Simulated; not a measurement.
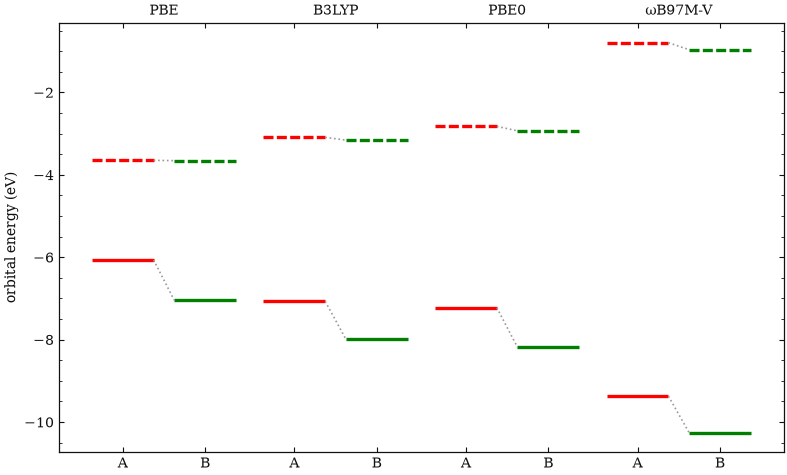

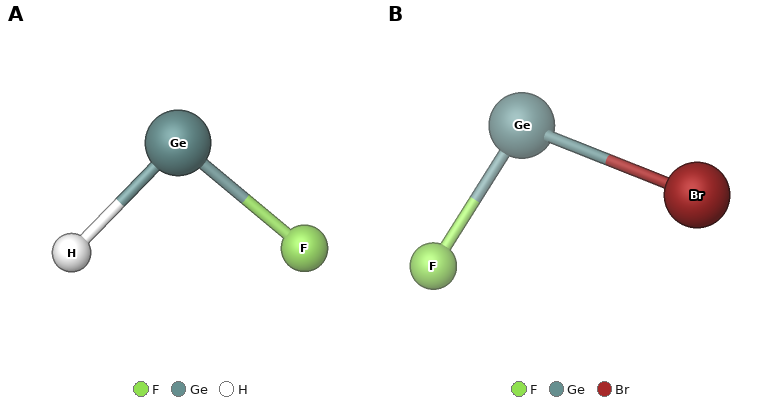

One change: A, GeHF (SMILES [F][GeH]), becomes B, GeBrF (SMILES [F][Ge][Br]). H on Ge is replaced by Br. HOMO (solid) and LUMO (dashed) computed in def2-TZVPP at PBE0-D4/def2-TZVP geometries, both minima by their frequencies, gas phase.

What does the change do to HOMO and LUMO?

Answer. PBE: the HOMO falls by 0.98 eV, the LUMO hardly moves, and the separation goes from 2.42 to 3.39 eV. B3LYP: the HOMO falls by 0.92 eV, the LUMO falls by 0.07 eV, and the separation goes from 3.98 to 4.83 eV. PBE0: the HOMO falls by 0.96 eV, the LUMO falls by 0.11 eV, and the separation goes from 4.40 to 5.25 eV. ωB97M-V: the HOMO falls by 0.88 eV, the LUMO falls by 0.17 eV, and the separation goes from 8.58 to 9.29 eV.

Do the functionals agree on the effect?

Answer. They agree on the direction for both levels; the HOMO shift lies between −0.98 and −0.88 eV and the LUMO shift between −0.17 and −0.01 eV, while the separations themselves differ by up to 6.2 eV between functionals.
